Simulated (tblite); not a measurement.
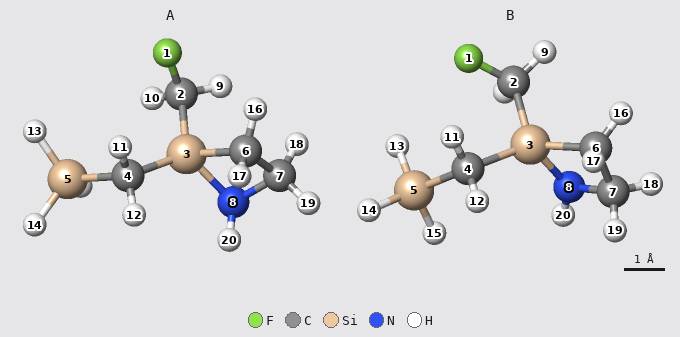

Two geometries of C₄H₁₂FNSi₂, drawn at one scale. One is the start of a relaxation, the other its converged end. Style: ball-and-stick. Shown at a tilt.

Level of theory: GFN2-xTB geometry optimisation, gas phase (tblite). 

Which geometry has the lower energy?

Answer. Structure B is the relaxed one. The energy falls by 145.1 kJ/mol in 171 geometry steps. The atom that moves furthest after the best rigid fit is H20 (1.49 Å). Largest moves by element: H 1.49 Å, F 0.99 Å, N 0.48 Å, C 0.45 Å, Si 0.33 Å. Near-neighbour distances that change, for instance: C2–Si3 1.848 → 1.923 Å, Si3–C4 1.831 → 1.898 Å, Si3–N8 1.761 → 1.724 Å, C4–Si5 1.868 → 1.902 Å. Among the angles between lasting bonds that change: Si3–N8–H20 117.8° → 136.5°, C2–Si3–C4 118.0° → 108.4°, C7–N8–H20 110.8° → 120.2°. Among other motions, torsion angles change about C2–Si3 by about 45°, C4–Si5 by about 35°, C6–C7 by about 35°. Cost: 2.7 s on 1 thread of Arm Neoverse N1, on a shared host.
